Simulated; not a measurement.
# Emission and its phonon sideband, S = 37.0

A model of a colour centre with displaced harmonic modes; the modes are chosen for illustration and stand for no material. The left panel shows four vibrations and how strongly an electronic transition excites each, the right one the spectrum that follows at 0 K. The transition without any vibration lies at 3.783 eV (dashed).

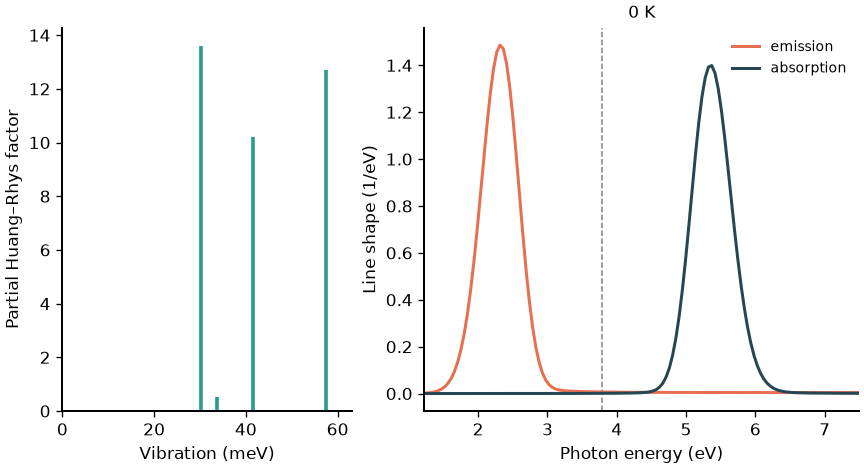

The Huang–Rhys factors add up to 37.03, the mean number of quanta that the transition leaves behind at low temperature. The mode at 57.4 meV carries the largest part of the relaxation energy, which is 1.58 eV in all. At absolute zero the zero-phonon line has a share exp(−37.03) = 8.3 × 10⁻¹⁷ of the line shape, before the factor of the photon energy that emission and absorption add, so the spectrum is all sideband. Emission peaks at 2.316 eV and absorption at 5.371 eV, on either side of the zero-phonon line.

Values given without a source come from calculations.

The run (sum-sidebands (post-processing)) took 0.95 s on 1 thread of Arm Neoverse N1, shared host.
